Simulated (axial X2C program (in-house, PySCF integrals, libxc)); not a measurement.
## Run report: RfO, diatomic calculation in the non-relativistic limit

System: RfO, single determinant with M_S = 1 and |Λ| = 0 (not the lowest found).
Method: PBE0, spin-free X2C-1e, speed of light times 100, Rf dyall-v2z, O dyall-v2z (cores contracted) (axial X2C program (in-house, PySCF integrals, libxc)).

**Input file**
```
{"zs": [104, 8], "q": 0, "bas": ["dyall-v2z", "dyall-v2z"], "levels": ["PBE0", "HF", "M06", "BHandHLYP"], "cc": false, "r0": 1.97, "npts": 10, "nst": 2, "ntry": 6, "opt": {"cfac": 100}}
```

The line is the task of a batch: nuclear charges, charge, bases, the levels to run, a first guess of the distance and further settings. This report covers PBE0 without spin-orbit coupling. The log is that of the reference distance 1.817 Å, started from orbitals converged before.

Hardware: 1 thread of Arm Neoverse N1, 16 GiB of memory available, shared host.

The run was one of a batch that the task file lists, launched with:
```bash
python <driver script> task.json out
```

**Log**
```
spin-free X2C-1e  PBE0
basis functions 160  fitting functions 1075  grid points 5077
iter        total energy     max residual
   1     -34415.551292635     1.54e-05
   2     -34415.551292639     8.53e-06
converged
one-electron -47762.71078015  Coulomb 13647.29599350  exact exchange -134.14595026  xc functional -408.29954829  nuclear repulsion 242.30899256
```

**The points of the curve**

| R (Å) | E (hartree) | dipole (D; origin at the first atom, positive when the second is positive) | highest filled (eV) | lowest empty (eV) |
| --- | --- | --- | --- | --- |
| 1.581 | −34415.483599 | −4.02 | −2.86 | −1.78 |
| 1.653 | −34415.521783 | −4.70 | −3.03 | −1.92 |
| 1.708 | −34415.538774 | −5.19 | −3.16 | −2.02 |
| 1.762 | −34415.548066 | −5.66 | −3.29 | −2.11 |
| 1.817 | −34415.551293 | −6.10 | −3.43 | −2.20 |
| 1.881 | −34415.549164 | −6.58 | −3.58 | −2.30 |
| 1.944 | −34415.542298 | −7.02 | −3.73 | −2.40 |
| 2.026 | −34415.528628 | −7.54 | −3.91 | −2.51 |
| 2.126 | −34415.507386 | −8.06 | −4.12 | −2.63 |

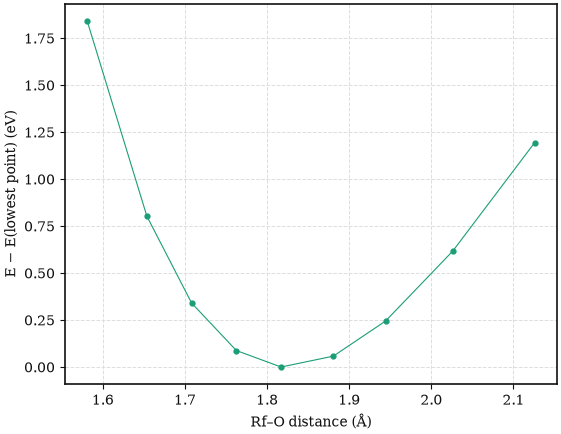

Energy at 9 bond lengths, for one set of occupations held fixed; the line joins the points. A polynomial of degree 6 through 9 points gives rₑ = 1.825 Å, ωₑ = 865.2 cm⁻¹, ωₑxₑ = 2.7 cm⁻¹ and Bₑ = 0.3355 cm⁻¹. The minimum lies 6.87 eV below Rf + O, each computed as one determinant at the same level.

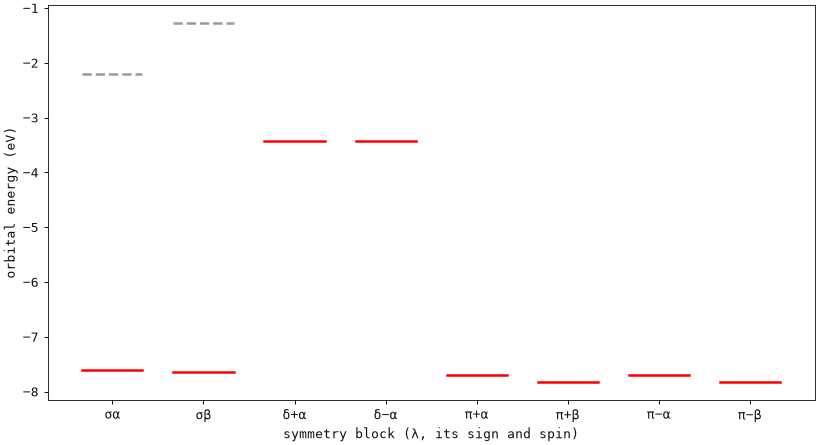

Orbital energies near the frontier at 1.82 Å, filled (solid) and empty (dashed); a label such as π−α means λ = −1 and α spin. The highest filled orbital (δ−α; 100 % Rf d) lies at −3.43 eV, the lowest empty one (σα; 83 % Rf s, 11 % Rf p) at −2.20 eV.

**Key numbers**

| quantity | value |
| --- | --- |
| outcome | converged |
| bond length rₑ | 1.825 Å |
| ωₑ | 865.2 cm⁻¹ |
| energy at the minimum | −34415.55134 hartree |
| depth below the fragments | 6.87 eV |
| largest ⟨S²⟩ along the curve | 2.07 |
| wall time | 7.4 s |
| peak memory | 0.32 GiB |

**Remarks**

Limits: 9 of the 10 points asked for were kept; the speed of light is raised 100-fold, which removes relativity, so these aren't the values of the real molecule.
